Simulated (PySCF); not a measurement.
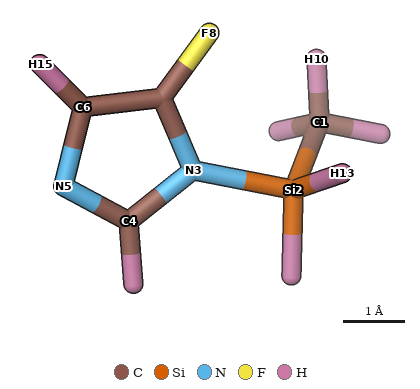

Figure 1. The structure (stick view, seen at a tilt; atoms are numbered from 1 in the order of the input).

Run report: C4H7FN2Si, NMR shielding calculation

The run: NMR shielding calculation of C4H7FN2Si. Method and program: GIAO CAM-B3LYP/pcSseg-1 NMR shielding, non-relativistic, gas phase (PySCF 2.14.0).

The geometry comes from this level: GFN2-xTB. It belongs to a series of runs on one base structure; here: CAM-B3LYP/pcSseg-1; grid level 3; guess sap. Figures and captions count atoms from 1; the log counts them from 0 in places.

The program's output:
```
final grid: 186376 points
cycle   1  E = -644.3294434537  dE =  7.450e+00  |g| = 6.098e+00  |ddm| = 3.395e+01
cycle   2  E = -586.7196305653  dE =  5.761e+01  |g| = 1.418e+01  |ddm| = 3.624e+01
cycle   3  E = -651.7763690413  dE = -6.506e+01  |g| = 3.910e+00  |ddm| = 1.346e+01
cycle   4  E = -653.9630293009  dE = -2.187e+00  |g| = 2.462e+00  |ddm| = 4.536e+00
cycle   5  E = -655.1264580947  dE = -1.163e+00  |g| = 8.770e-01  |ddm| = 2.081e+00
cycle   6  E = -655.2645428465  dE = -1.381e-01  |g| = 3.547e-01  |ddm| = 7.882e-01
cycle   7  E = -655.2936764075  dE = -2.913e-02  |g| = 5.806e-02  |ddm| = 2.814e-01
cycle   8  E = -655.2943097601  dE = -6.334e-04  |g| = 2.782e-02  |ddm| = 6.112e-02
cycle   9  E = -655.2944602995  dE = -1.505e-04  |g| = 6.551e-03  |ddm| = 2.371e-02
cycle  10  E = -655.2944704215  dE = -1.012e-05  |g| = 1.797e-03  |ddm| = 6.320e-03
cycle  11  E = -655.2944712066  dE = -7.852e-07  |g| = 7.295e-04  |ddm| = 2.129e-03
cycle  12  E = -655.2944713408  dE = -1.342e-07  |g| = 1.736e-04  |ddm| = 6.924e-04
cycle  13  E = -655.2944713562  dE = -1.539e-08  |g| = 7.227e-05  |ddm| = 3.404e-04
cycle  14  E = -655.2944713576  dE = -1.391e-09  |g| = 3.200e-05  |ddm| = 8.584e-05
cycle  15  E = -655.2944713579  dE = -3.113e-10  |g| = 1.169e-05  |ddm| = 4.313e-05
converged SCF energy = -655.2944713579

GIAO shielding tensors (ppm)
atom      isotropic    diamagn.    paramagn.     s11        s22        s33       span
  0 C      188.334     253.590     -65.255    178.887    190.549    195.567     16.680
  1 Si     373.475     881.381    -507.906    332.492    383.205    404.728     72.236
  2 N       86.832     334.811    -247.979      9.105     72.324    179.065    169.960
  3 C       46.950     249.919    -202.969    -39.087     73.276    106.661    145.748
  4 N      -48.466     335.876    -384.342   -278.216   -111.337    244.154    522.370
  5 C       67.937     258.763    -190.826     14.006     57.517    132.288    118.282
  6 C       18.564     250.041    -231.477    -46.974     43.285     59.381    106.355
  7 F      340.589     476.657    -136.067    279.438    330.069    412.262    132.824
  8 H       31.258      31.818      -0.560     27.164     28.880     37.728     10.564
  9 H       30.648      31.917      -1.270     25.243     29.761     36.939     11.696
 10 H       31.624      28.553       3.070     27.297     27.902     39.673     12.376
 11 H       26.851      30.539      -3.689     22.772     26.017     31.764      8.992
 12 H       26.660      29.857      -3.197     23.392     24.868     31.720      8.328
 13 H       25.000      30.925      -5.925     20.503     26.273     28.224      7.721
 14 H       24.920      31.045      -6.124     21.924     25.016     27.820      5.896
```

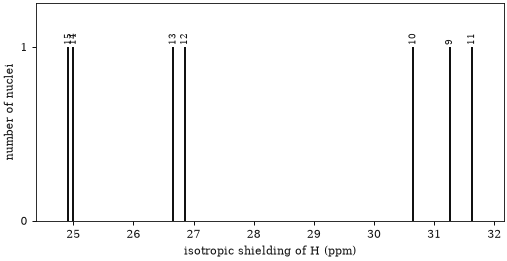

Figure 2. Isotropic shieldings of the hydrogen nuclei in this fixed geometry, labelled by atom number; shielding grows to the right, so chemical shift grows to the left. The least shielded is H15 (24.9 ppm), the most shielded H11 (31.6 ppm).

This output came from the following input.

The input:
```
{"job": {"kind": "nmr", "xc": "CAM-B3LYP", "basis": "pcSseg-1", "pop": true, "grid": 3, "scf": {"guess": "sap"}}, "charge": 0, "multiplicity": 1}
C     -2.249117     0.328355     0.540300
Si    -1.158513    -0.385138    -0.831757
N      0.526969    -0.270833    -0.310469
C      1.475804    -1.244203    -0.183982
N      2.629573    -0.792270     0.196470
C      2.479980     0.558000     0.340100
C      1.196093     0.869338     0.029794
F      0.554449     2.042866     0.012777
H     -2.093554    -0.187766     1.485259
H     -2.038682     1.382680     0.703591
H     -3.300132     0.238624     0.282750
H     -1.331173    -1.822542    -1.035148
H     -1.242204     0.375412    -2.079093
H      1.258682    -2.273430    -0.382294
H      3.287410     1.188896     0.647606
```

The first line tells a small driver script what to run in PySCF; the rest is the geometry in Å.

Launch command:
```bash
OMP_NUM_THREADS=1 python <driver script> task.json out
```

Results in brief:

```tsv
quantity	value
outcome	converged
total energy	−655.294471 hartree
HOMO	−7.95 eV
LUMO	1.37 eV
dipole moment	3.77 D
isotropic shielding, C	18.6 to 188.3 ppm
isotropic shielding, Si	373.5 ppm
isotropic shielding, N	−48.5 to 86.8 ppm
isotropic shielding, F	340.6 ppm
isotropic shielding, H	24.9 to 31.6 ppm
hardware	1 CPU thread, shared host
wall time	42 s
peak memory	0.88 GiB
```

Settings chosen away from the usual ones: CAM-B3LYP/pcSseg-1; grid level 3; guess sap.

Hardware: one thread of Arm Neoverse V1. The machine was shared with other jobs.
